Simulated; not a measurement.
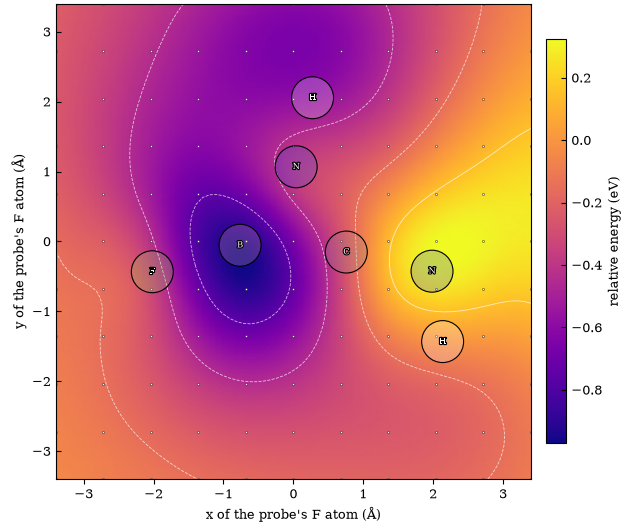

Energy landscape of CH₂BFN₂ (SMILES N=C1NB1F) with the probe F-. 
- The probe is moved over a plane parallel to the molecule's main plane, 2.30 Å above it.
- Coordinates scanned: (1) x of the probe's F atom; (2) y of the probe's F atom.
- Nothing is relaxed (molecule and probe rigid).
- The grid has 11 × 11 points.
- Points are written as (first, second).
- All energies are given in eV relative to molecule and probe far apart, each relaxed in its own basis (no counterpoise correction).
- Theory: RKS PBE0-D4/def2-SVPD.

The picture shows a smooth colour map with a few white contour lines, dots at the grid points, labelled circles for the molecule's atoms, projected on the plane. Between grid points the surface is interpolated. 

What does the map say about the system?

The lowest grid point is at (−0.68 Å, 0.00 Å) [nearest 1 B at 2.30 Å], −0.94 eV from molecule and probe far apart, each relaxed in its own basis (no counterpoise correction). The bottom of the well lies between grid points, at about (−0.74 Å, −0.27 Å), about 0.035 eV lower on the interpolated surface. There is a further well near (0.00 Å, 2.72 Å) [nearest 1 H at 2.41 Å] (0.28 eV above the lowest at that grid point). The highest grid point, (2.04 Å, 0.00 Å) [nearest 1 N at 2.34 Å], lies 1.26 eV above the lowest. On the interpolated surface the easiest way out of the lowest well to the well at (0.00 Å, 2.72 Å) [nearest 1 H at 2.41 Å] passes a barrier of about 0.38 eV, counted from the interpolated bottom of the well. Fitted over the points near the minimum, the curvatures are about 0.61 and 1.3 eV/Å² along the soft and the stiff direction.

The whole map (121 points run) took 14 min on 1 thread of Arm Neoverse V1, on a shared host.
